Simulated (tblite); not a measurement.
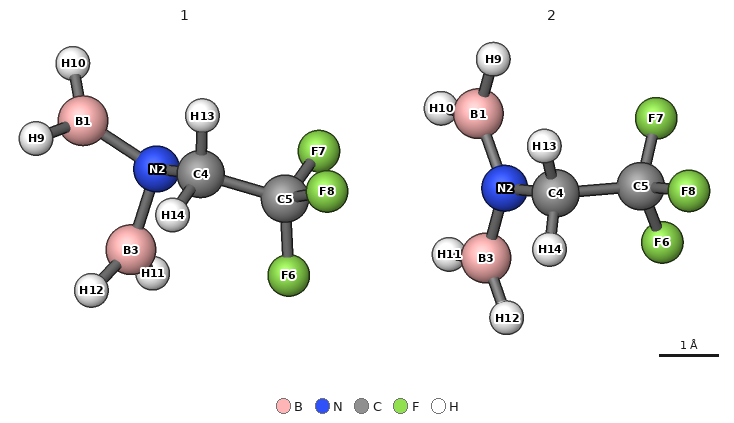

Two geometries of C2H6B2F3N, drawn at one scale. One is the start of a relaxation, the other its converged end. Style: ball-and-stick. Shown at a tilt.

Method: GFN2-xTB geometry optimisation, gas phase (tblite). 

Question: Which of the two is the end point?

Answer: Structure 2 is the relaxed one. The atom that moves furthest after the best rigid fit is H9 (2.10 Å). Largest moves by element: H 2.10 Å, F 0.86 Å, N 0.58 Å, B 0.57 Å, C 0.46 Å. Among the contacts that change: B1–N2 1.526 → 1.417 Å, C5–F6 1.389 → 1.339 Å, C4–H14 1.125 → 1.094 Å, C4–H13 1.123 → 1.094 Å. Among the angles between lasting bonds that change: B1–N2–B3 107.2° → 123.6°, B1–N2–C4 109.6° → 118.2°, B3–N2–C4 111.0° → 118.2°. After 112 geometry steps the energy has fallen by 2.221 eV. Cost: 0.94 s on 1 thread of Arm Neoverse N1 (shared host).
